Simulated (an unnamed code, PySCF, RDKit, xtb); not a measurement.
# Which structure has the formula CHF2OSi?, part 2 of 2

Task: start from the formula CHF2OSi (odd number of electrons), draw up candidate structures, narrow them down in stages, and characterise the one that lies lowest at 600 K.

xtb, the unnamed code and PySCF; isolated molecules. The steps go on from the part before.

## Step 10: c107 at MP2/def2-TZVPP

input.yaml reads:

```yaml
crystal:
  periodic: [false, false, false]
  atoms:
    - {symbol: C, position_ang: [-1.516563, 0.534040, 0.299043]}
    - {symbol: F, position_ang: [-0.251479, -1.604068, 1.514678]}
    - {symbol: F, position_ang: [0.924326, -0.946872, -0.683971]}
    - {symbol: O, position_ang: [-2.110334, 0.954414, -0.632643]}
    - {symbol: Si, position_ang: [0.145167, -0.360712, 0.590001]}
    - {symbol: H, position_ang: [1.003304, 0.588057, 1.321762]}
basis:
  gaussian:
    orbitals: def2-TZVPP
magnetization:
  spin_polarized: true
  initial_magnetization: 1
correlation:
  method: mp2
  frozen_orbitals: {F: 1, H: 0, Si: 5, O: 1, C: 1}
```

Run with:

```console
dft run input.yaml --threads 1 --pin off --max-ram 2610MiB --events-out events.jsonl --progress --plain --runs-dir runs
```

Output:

```text
Warning: RAYON_NUM_THREADS=1 ignored (pool sized by the plan → 1); use --threads N
Functional definition: HF
  name "HF"
  exchange = exact_x
  correlation = 0
1142 factors; integrals over basis functions are off by at most 8.2e-4 eV
mean field evaluation 1: about -16359.8639 eV, gradient 3.2e1 eV
mean field evaluation 2: about -16359.8702 eV, gradient 3.2e1 eV
mean field evaluation 4: about -16363.8509 eV, gradient 3.5e0 eV
mean field evaluation 8: about -16363.9679 eV, gradient 3.0e-1 eV
mean field evaluation 16: about -16363.8124 eV, gradient 2.0e0 eV
mean field -16363.97306443 eV, -601.3649182185 hartree, gradient 2.6e-6 eV, S^2 0.766240; 4 other end points of the search recorded, 0 dependent functions left out
9 core orbitals not correlated: weight in the atoms' cores, before any rotation towards them, 1.000 or more for the frozen orbitals, at most 0.000 for the correlated occupied ones
reference -16363.97306443 eV, -601.3649182185 hartree; 15, 14 occupied and 156, 157 virtual orbitals, 1142 factors
second order -26.35189505 eV of doubles, -0.00000000 eV of singles
Total energy: -16390.32495948 eV, -602.3333324997 hartree
```

It took 14 s on 1 thread of Arm Neoverse V1, shared host.

## Step 11: c162a at CCSD(T)/def2-SVP

input.yaml reads:

```yaml
basis:
  gaussian:
    orbitals: def2-SVP
crystal:
  periodic: [false, false, false]
  atoms:
    - {symbol: C, position_ang: [-3.076173, 1.949724, -0.670619]}
    - {symbol: F, position_ang: [-0.765966, 0.704431, 0.239056]}
    - {symbol: F, position_ang: [-2.950821, 0.392347, 1.626105]}
    - {symbol: O, position_ang: [-3.720314, 2.109781, -1.650904]}
    - {symbol: Si, position_ang: [-2.329942, 0.384845, 0.153015]}
    - {symbol: H, position_ang: [-2.520065, -0.955178, -0.447783]}
total_charge: 0
magnetization:
  spin_polarized: true
  initial_magnetization: 1
correlation:
  method: ccsd_t
  frozen_orbitals: {F: 1, H: 0, Si: 5, O: 1, C: 1}
scf:
  omitted_lower_state_checks: [cluster_reference]
```

Run with:

```console
dft run input.yaml --threads 1 --pin off --max-ram 2610MiB --events-out events.jsonl --progress --plain --runs-dir runs
```

Output, shortened:

```text
Warning: RAYON_NUM_THREADS=1 ignored (pool sized by the plan → 1); use --threads N
[... 2 set-up lines as earlier in the session ...]
[...]
745 factors; integrals over basis functions are off by at most 1.0e-3 eV
[...]
mean field -16350.03881269 eV, -600.8528439119 hartree, gradient 8.9e-6 eV, S^2 0.764322; 4 other end points of the search recorded, 0 dependent functions left out
9 core orbitals not correlated: weight in the atoms' cores, before any rotation towards them, 1.000 or more for the frozen orbitals, at most 0.000 for the correlated occupied ones
reference -16350.03881269 eV, -600.8528439119 hartree; 15, 14 occupied and 55, 56 virtual orbitals, 745 factors
second order -20.32077862 eV of doubles, -0.00000000 eV of singles
cycle   1  -20.12842490 eV  change    1.9e-1 eV  update   1.3e-1
[...]
cycle  10  -20.82883076 eV  change    3.1e-6 eV  update   2.7e-5
perturbative correction -0.50917568 eV, -0.0187118612 hartree
Total energy: -16371.37681913 eV, -601.6370011851 hartree
Checks for a lower state left out: cluster_reference
```

Run time: 21 s. Hardware: 1 thread of Arm Neoverse V1, shared host.

## Step 12: Free energies and the winner

Energies in kcal/mol from c162a; G adds the thermal terms to the CCSD(T)/def2-SVP + MP2/def2-TZVPP - MP2/def2-SVP energy. The columns left of the relaxed level are at the tight-binding geometries.

| label | SMILES | spin | GFN2-xTB | HF/STO-3G | r2SCAN-D4/def2-SVP | B3LYP/6-31G* | HF/def2-SVP | MP2/def2-SVP | CCSD(T)/def2-SVP + MP2/def2-TZVPP - MP2/def2-SVP | G | share at equilibrium | T1 |
| --- | --- | --- | --- | --- | --- | --- | --- | --- | --- | --- | --- | --- |
| c162a | O=[C][SiH](F)F | doublet | 0.0 | 0.0 | 0.0 | 0.0 | 0.0 | 0.0 | 0.0 | 0.0 | 52.4 % | 0.018 |
| c107 | O=[C][SiH](F)F | doublet | 4.5 | -2.8 | 0.6 | -0.2 | 0.7 | 0.0 | 0.5 | 0.1 | 47.6 % | 0.017 |
| c034 | O=C[Si](F)F | doublet | 14.0 | 5.1 | 12.1 | 10.4 | 15.1 | 14.8 | 13.5 | 13.8 | < 0.1 % | 0.021 |

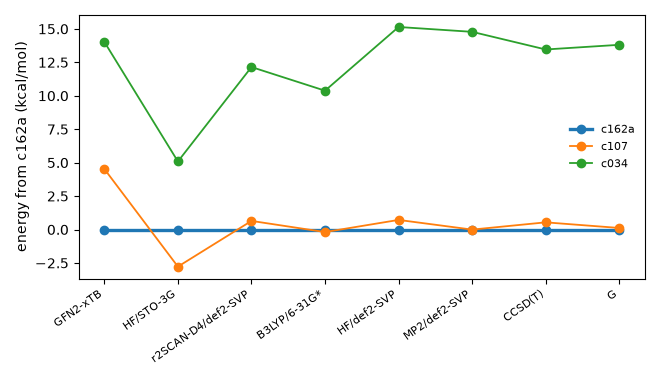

The finalists at each level, measured from c162a.

Lowest found: c162a, `O=[C][SiH](F)F`, a doublet of point group Cs. Bond lengths: C1–O4 1.184 Å, C1–Si5 1.919 Å, F2–Si5 1.599 Å, F3–Si5 1.599 Å, Si5–H6 1.481 Å. Angles: O4–C1–Si5 132.6°, C1–Si5–F2 103.9°, C1–Si5–F3 103.9°, F2–Si5–F3 109.2°, C1–Si5–H6 120.9°, F2–Si5–H6 109.2°, F3–Si5–H6 109.2°.

```xyz
6

C    -3.0762    1.9497   -0.6706
F    -0.7660    0.7044    0.2391
F    -2.9508    0.3923    1.6261
O    -3.7203    2.1098   -1.6509
Si   -2.3299    0.3848    0.1530
H    -2.5201   -0.9552   -0.4478
```

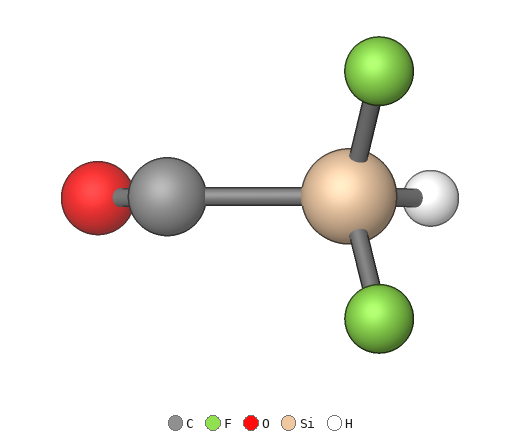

The lowest structure found, seen from a chosen angle (carbon grey, fluorine green, oxygen red, silicon light orange, hydrogen white).

## Step 13: Density, orbitals and dipole (PBE0/def2-TZVPD)

input.yaml reads:

```yaml
basis:
  gaussian: {orbitals: def2-TZVPD}
crystal:
  periodic: [false, false, false]
  atoms:
    - {symbol: C, position_ang: [-3.076173, 1.949724, -0.670619]}
    - {symbol: F, position_ang: [-0.765966, 0.704431, 0.239056]}
    - {symbol: F, position_ang: [-2.950821, 0.392347, 1.626105]}
    - {symbol: O, position_ang: [-3.720314, 2.109781, -1.650904]}
    - {symbol: Si, position_ang: [-2.329942, 0.384845, 0.153015]}
    - {symbol: H, position_ang: [-2.520065, -0.955178, -0.447783]}
magnetization: {spin_polarized: true, initial_magnetization: 1}
hamiltonian: {xc: {name: PBE0}}
output: {forces: true, orbitals: {seedname: orbitals}}
```

Run with:

```console
dft run input.yaml --threads 1 --pin off --max-ram 2610MiB --events-out events.jsonl --progress --plain --runs-dir runs
```

Output, shortened:

```text
Warning: RAYON_NUM_THREADS=1 ignored (pool sized by the plan → 1); use --threads N
Functional definition: PBE0
  name "PBE0"
[...]
1099 factors; their error is unknown
[...]
mean field -16405.57080542 eV, -602.8936070041 hartree, gradient 3.9e-5 eV, S^2 0.754683; 2 other end points of the search recorded, 0 dependent functions left out
[...]
reference -16405.57085234 eV, -602.8936087283 hartree; 24, 23 occupied and 185, 186 virtual orbitals, 1099 factors
Total energy: -16405.57085234 eV, -602.8936087283 hartree
Atom 0 at    -3.076173     1.949724    -0.670619 Å, force    -0.700060    -0.007273    -1.106638 eV/Å
Atom 1 at    -0.765966     0.704431     0.239056 Å, force    -0.676900    -0.133727    -0.036458 eV/Å
Atom 2 at    -2.950821     0.392347     1.626105 Å, force     0.268405     0.001485    -0.636698 eV/Å
Atom 3 at    -3.720314     2.109781    -1.650904 Å, force     0.736280    -0.110978     1.137081 eV/Å
Atom 4 at    -2.329942     0.384845     0.153015 Å, force     0.351085     0.156642     0.588441 eV/Å
Atom 5 at    -2.520065    -0.955178    -0.447783 Å, force     0.021190     0.093851     0.054272 eV/Å
Dipole moment:    -0.007169    -0.282121    -0.074534 e Å
```

It took 18 s on 1 thread of Arm Neoverse V1, shared host; peak memory 0.55 GiB.

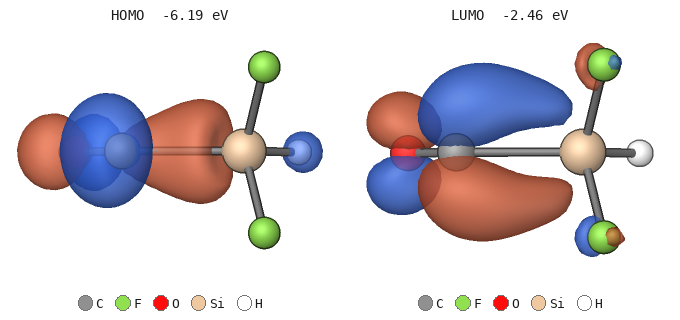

Frontier orbitals of this run (spin up), surfaces at ±0.2 Å^-3/2.

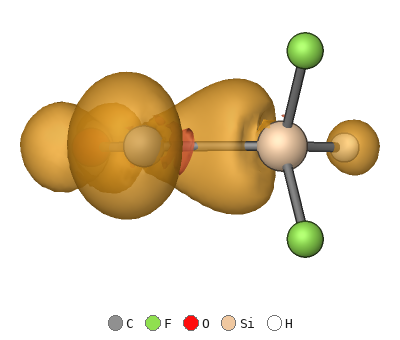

Spin density, surfaces at ±0.03 e/Å³.

## Step 14: Frequencies after a tight-binding relaxation (GFN2-xTB)

start.xyz reads:

```xyz
6
c162a
C     -3.076173     1.949724    -0.670619
F     -0.765966     0.704431     0.239056
F     -2.950821     0.392347     1.626105
O     -3.720314     2.109781    -1.650904
Si    -2.329942     0.384845     0.153015
H     -2.520065    -0.955178    -0.447783
```

Run with:

```console
xtb start.xyz --gfn 2 --ohess tight --uhf 1
```

Output, shortened:

```text
* xtb version 6.7.1
[...]
          :  # basis functions                  27          :
[...]
          :  # electrons                        29          :
[...]
          :  Hamiltonian                  GFN2-xTB          :
[...]
          :  net charge                          0          :
          :  unpaired electrons                  1          :
[...]
   *** convergence criteria satisfied after 13 iterations ***
[...]
   *** GEOMETRY OPTIMIZATION CONVERGED AFTER 8 ITERATIONS ***
[...]
   *** convergence criteria satisfied after 3 iterations ***
[...]
         ::                     SUMMARY                     ::
         :::::::::::::::::::::::::::::::::::::::::::::::::::::
         :: total energy             -17.946694547862 Eh    ::
         :: gradient norm              0.000088803094 Eh/a0 ::
         :: HOMO-LUMO gap              0.721835185974 eV    ::
         ::.................................................::
         :: SCC energy               -18.049326835875 Eh    ::
         :: -> isotropic ES            0.043857504198 Eh    ::
         :: -> anisotropic ES         -0.000591934047 Eh    ::
         :: -> anisotropic XC         -0.002284395767 Eh    ::
         :: -> dispersion             -0.002933690819 Eh    ::
         :: repulsion energy           0.102632288013 Eh    ::
         :: add. restraining           0.000000000000 Eh    ::
         :: total charge               0.000000000000 e     ::
         :::::::::::::::::::::::::::::::::::::::::::::::::::::
[...]
        15        1.0000           -0.3412445              -9.2857 (HOMO)
        16        0.0000           -0.3147174              -8.5639 (LUMO)
[...]
     #   Z          covCN         q      C6AA      α(0)
     1   6          1.734     0.105    28.708     8.669
     2   9          0.705    -0.251    11.791     4.055
     3   9          0.705    -0.251    11.791     4.055
     4   8          0.856    -0.165    17.507     5.610
     5  14          3.213     0.566   134.727    24.299
     6   1          0.923    -0.003     3.110     2.758
[...]
          | TOTAL ENERGY              -17.946694547867 Eh   |
          | TOTAL ENTHALPY            -17.918759251009 Eh   |
          | TOTAL FREE ENERGY         -17.955626444768 Eh   |
          | GRADIENT NORM               0.000089166085 Eh/α |
[...]
```

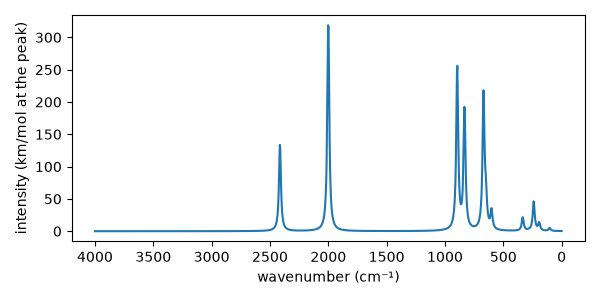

Harmonic infrared spectrum, unscaled, lines broadened by 10 cm⁻¹.

## Step 15: Electronic excitations (TD-B3LYP/def2-SVPD)

mol.xyz reads:

```xyz
6

C     -3.076173     1.949724    -0.670619
F     -0.765966     0.704431     0.239056
F     -2.950821     0.392347     1.626105
O     -3.720314     2.109781    -1.650904
Si    -2.329942     0.384845     0.153015
H     -2.520065    -0.955178    -0.447783
```

run.py reads:

```python
from pyscf import gto, dft, tdscf

mol = gto.M(
    atom='mol.xyz',
    verbose=3,
    spin=1,
    basis='def2-svpd',
    max_memory=1860,
)

mf = dft.UKS(mol, xc='b3lyp')
mf = mf.density_fit(auxbasis='def2-universal-jkfit')
mf.grids.level = 2
mf.max_cycle = 100
mf.kernel()
if not mf.converged:
    mf = mf.newton().run(mf.mo_coeff, mf.mo_occ)

energy = mf.e_tot
print(f'total energy: {energy:.8f} hartree')

td = tdscf.TDA(mf)
td.nstates = 5
td.kernel()
td.analyze()
roots = td.e * 27.211386
osc = td.oscillator_strength()
print('state   eV      nm      f')
for i, (w, f) in enumerate(zip(roots, osc), 1):
    print('%3d %9.4f %8.1f %9.5f' % (i, w, 1239.842 / w, f))
```

Run with:

```console
OMP_NUM_THREADS=1 python run.py
```

Output:

```text
WARN: HOMO -0.159945111588343 >= LUMO -0.159945111588342

converged SCF energy = -602.878062893253  <S^2> = 0.75343258  2S+1 = 2.0034296
total energy: -602.87806289 hartree
```

The run was cut off at its time limit.

## Step 16: The cation at the same geometry (PBE0/def2-TZVPD)

Edit input.yaml of step 13 so:

```diff
@@ -1,3 +1 @@
-basis:
-  gaussian: {orbitals: def2-TZVPD}
 crystal:
@@ -11,4 +9,5 @@
     - {symbol: H, position_ang: [-2.520065, -0.955178, -0.447783]}
-magnetization: {spin_polarized: true, initial_magnetization: 1}
+basis:
+  gaussian: {orbitals: def2-TZVPD}
+total_charge: 1
 hamiltonian: {xc: {name: PBE0}}
-output: {forces: true, orbitals: {seedname: orbitals}}
```

Run with:

```console
dft run input.yaml --threads 1 --pin off --max-ram 2610MiB --events-out events.jsonl --progress --plain --runs-dir runs
```

Output:

```text
Warning: RAYON_NUM_THREADS=1 ignored (pool sized by the plan → 1); use --threads N
[... 2 set-up lines as earlier in the session ...]
  parameter a = 0.25
  parameter kappa = 0.804
  parameter beta = 0.06672455060314922
  exchange = (1 - a)*pbe_x(kappa = kappa, mu = beta*pi^2/3) + a*exact_x
  correlation = pbe_c(beta = beta)
1099 factors; their error is unknown
mean field evaluation 1: about -16385.5537 eV, gradient 9.0e1 eV
mean field evaluation 2: about -16340.6813 eV, gradient 1.9e2 eV
mean field evaluation 4: about -16396.0087 eV, gradient 2.1e1 eV
mean field evaluation 8: about -16396.7453 eV, gradient 1.1e-1 eV
mean field evaluation 16: about -16396.7777 eV, gradient 9.5e-5 eV
mean field -16396.77766566 eV, -602.5704650778 hartree, gradient 1.3e-5 eV, S^2 0.000000; 0 other end points of the search recorded, 0 dependent functions left out
reference -16396.77770422 eV, -602.5704664949 hartree; 23, 23 occupied and 186, 186 virtual orbitals, 1099 factors
Total energy: -16396.77770422 eV, -602.5704664949 hartree
```

Wall time 6.3 s (1 thread of Arm Neoverse V1, shared host).

Difference from the parent: 8.79 eV. Only this spin of the product was run; a higher spin can lie lower.

## Step 17: The anion at the same geometry (PBE0/def2-TZVPD)

input.yaml reads:

```yaml
basis:
  gaussian:
    orbitals: def2-TZVPD
crystal:
  periodic: [false, false, false]
  atoms:
    - symbol: C
      position_ang: [-3.076173, 1.949724, -0.670619]
    - symbol: F
      position_ang: [-0.765966, 0.704431, 0.239056]
    - symbol: F
      position_ang: [-2.950821, 0.392347, 1.626105]
    - symbol: O
      position_ang: [-3.720314, 2.109781, -1.650904]
    - symbol: Si
      position_ang: [-2.329942, 0.384845, 0.153015]
    - symbol: H
      position_ang: [-2.520065, -0.955178, -0.447783]
total_charge: -1
hamiltonian:
  xc: pbe0
scf:
  lower_state_search: "off"
```

Run with:

```console
dft run input.yaml --threads 1 --pin off --max-ram 2610MiB --events-out events.jsonl --progress --plain --runs-dir runs
```

Output, shortened:

```text
Warning: RAYON_NUM_THREADS=1 ignored (pool sized by the plan → 1); use --threads N
[... 2 set-up lines as earlier in the session ...]
[...]
1099 factors; their error is unknown
[...]
mean field -16405.87791545 eV, -602.9048930894 hartree, gradient 9.6e-6 eV, S^2 0.000000; 0 other end points of the search recorded, 0 dependent functions left out
reference -16405.87795232 eV, -602.9048944443 hartree; 24, 24 occupied and 185, 185 virtual orbitals, 1099 factors
Total energy: -16405.87795232 eV, -602.9048944443 hartree
Checks for a lower state left out: stability, starts, cluster_reference, orbital_swaps, neighbouring_geometries, increment
```

It took 4.2 s on 1 thread of Arm Neoverse V1, shared host.

Parent less the species with the added electron: 0.31 eV.

## Step 18: The quartet at the same geometry (PBE0/def2-TZVPD)

input.yaml reads:

```yaml
crystal:
  periodic: [false, false, false]
  atoms:
    - {symbol: C, position_ang: [-3.076173, 1.949724, -0.670619]}
    - {symbol: F, position_ang: [-0.765966, 0.704431, 0.239056]}
    - {symbol: F, position_ang: [-2.950821, 0.392347, 1.626105]}
    - {symbol: O, position_ang: [-3.720314, 2.109781, -1.650904]}
    - {symbol: Si, position_ang: [-2.329942, 0.384845, 0.153015]}
    - {symbol: H, position_ang: [-2.520065, -0.955178, -0.447783]}
basis:
  gaussian: {orbitals: def2-TZVPD}
magnetization: {spin_polarized: true, initial_magnetization: 3}
hamiltonian: {xc: {name: PBE0}}
```

Run with:

```console
dft run input.yaml --threads 1 --pin off --max-ram 2610MiB --events-out events.jsonl --progress --plain --runs-dir runs
```

Output, shortened:

```text
Warning: RAYON_NUM_THREADS=1 ignored (pool sized by the plan → 1); use --threads N
[... 7 set-up lines as earlier in the session ...]
1099 factors; their error is unknown
mean field evaluation 1: about -16389.9177 eV, gradient 4.4e1 eV
mean field evaluation 2: about -16285.6616 eV, gradient 1.4e2 eV
mean field evaluation 4: about -16395.3749 eV, gradient 3.2e1 eV
mean field evaluation 8: about -16399.8308 eV, gradient 1.1e0 eV
mean field evaluation 16: about -16399.8843 eV, gradient 2.8e-3 eV
mean field evaluation 32: about -16399.8843 eV, gradient 2.3e-5 eV
mean field -16399.88431415 eV, -602.6846323043 hartree, gradient 2.3e-5 eV, S^2 3.756455; 4 other end points of the search recorded, 0 dependent functions left out
reference -16399.88436076 eV, -602.6846340170 hartree; 25, 22 occupied and 184, 187 virtual orbitals, 1099 factors
Total energy: -16399.88436076 eV, -602.6846340170 hartree
```

It took 38 s on 1 thread of Arm Neoverse V1, shared host; peak memory 0.78 GiB.

It lies 5.69 eV above the doublet.

## Step 19: Stability of the SCF solution (PBE0/def2-SVP)

geometry.xyz reads:

```xyz
6
CHF2OSi
C     -3.076173     1.949724    -0.670619
F     -0.765966     0.704431     0.239056
F     -2.950821     0.392347     1.626105
O     -3.720314     2.109781    -1.650904
Si    -2.329942     0.384845     0.153015
H     -2.520065    -0.955178    -0.447783
```

job.py reads:

```python
from pyscf import gto, dft

system = gto.Mole()
system.atom = 'geometry.xyz'
system.spin = 1
system.verbose = 3
system.basis = 'def2-svp'
system.max_memory = 1860
system.build()

ks = dft.UKS(system, xc='pbe0')
ks = ks.density_fit(auxbasis='def2-universal-jkfit')
ks.grids.level = 3
ks.max_cycle = 100
ks.kernel()
if not ks.converged:
    ks = ks.newton().run(ks.mo_coeff, ks.mo_occ)

e_tot = ks.e_tot
print(f'total energy: {e_tot:.8f} hartree')
mo_i, mo_e, stable_i, stable_e = ks.stability(internal=True, external=True, return_status=True)
print('stable: internal', stable_i, 'external', stable_e)
```

Run with:

```console
OMP_NUM_THREADS=1 python job.py
```

Output:

```text
WARN: HOMO -0.154664792933865 >= LUMO -0.154664792933863

converged SCF energy = -602.391967149054  <S^2> = 0.75357705  2S+1 = 2.0035739
total energy: -602.39196715 hartree
<class 'pyscf.df.df_jk.DFUKS'> wavefunction is stable in the internal stability analysis
<class 'pyscf.df.df_jk.DFUKS'> wavefunction is stable in the real -> complex stability analysis
<class 'pyscf.df.df_jk.DFUKS'> wavefunction has an UHF/UKS -> GHF/GKS instability
stable: internal True external False
```

The stability test raises a flag; for an open shell a flag towards a general spinor solution can be the free rotation of the spin.

## Step 20: What came out

The summary covers parts 1 to 2.

```
                                               quantity                                                                    value
                                 lowest structure found                                              O=[C][SiH](F)F, doublet, Cs
                                          next finalist                        O=[C][SiH](F)F, doublet, 0.1 kcal/mol higher in G
              share at equilibrium, among the finalists                                                                   52.4 %
                                                 funnel  49 starts, 37 minima at GFN2-xTB, 9 screening runs, 4 relaxed, 3 ranked
harmonic wavenumbers, lowest and highest (B3LYP/6-31G*)                                                         74 and 2285 cm⁻¹
                    rotational constants, same geometry                                            0.2215, 0.09414, 0.07265 cm⁻¹
                        dipole moment (PBE0/def2-TZVPD)                                                                   1.40 D
   HOMO energy (highest over α and β) (PBE0/def2-TZVPD)                                                                 -6.19 eV
    LUMO energy (lowest over α and β) (PBE0/def2-TZVPD)                                                                 -2.46 eV
     vertical ionisation energy (to the singlet cation)                                                                  8.79 eV
                             vertical electron affinity                                                                  0.31 eV
                          vertical quartet less doublet                                                                 +5.69 eV
```

`O=[C][SiH](F)F` comes out lowest. The next finalist is drawn with the same bonds. At 0.1 kcal/mol the two aren't resolved. GFN2-xTB, HF/STO-3G, r2SCAN-D4/def2-SVP, B3LYP/6-31G*, HF/def2-SVP and MP2/def2-SVP already put its bonding pattern lowest among the structures in one piece. The stability test raises a flag; for an open shell a flag towards a general spinor solution can be the free rotation of the spin. Lowest found is not proven lowest: the search is finite, and each finalist counts with one conformer. Patterns outside the rules of the enumeration were met only by chance.
